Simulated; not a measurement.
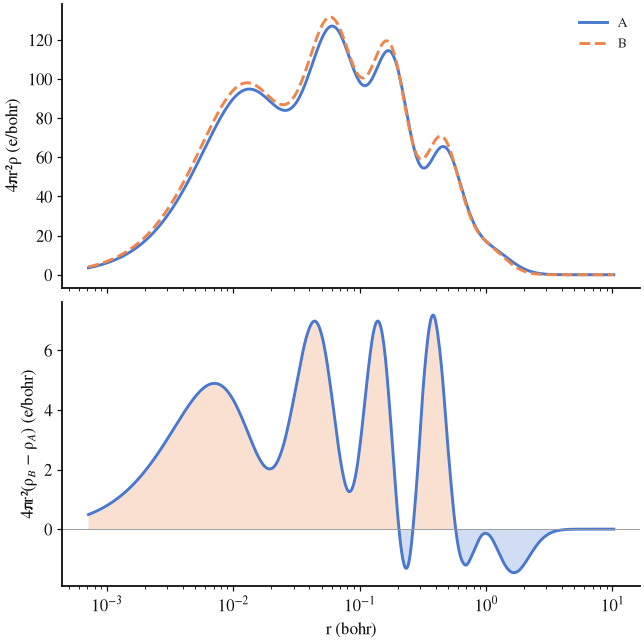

Two nuclei with the same 68 electrons, [Xe] 4f14, were computed: Hf⁴⁺; Yb²⁺. Theory: scalar-relativistic Kohn-Sham, PBE, spin-polarised, spherical densities, finite nucleus (computed with the in-house radial solver).

The plot shows both radial densities and the radial density of run B less that of run A; on the logarithmic r axis, areas aren't charges.

> Which run is A and which is B? Where does the charge move?

A is Yb²⁺; B is Hf⁴⁺. B holds 2.1 electrons more than A where the difference is positive (most at r = 0.38 bohr) and 2.1 electrons fewer where it is negative (most at r = 1.7 bohr), with no net change. The larger nuclear charge draws every shell in.

Time and hardware: of two timed runs behind this, the shorter needed 7.5 s of wall time and the longer 8.3 s, on one thread (processor not recorded).
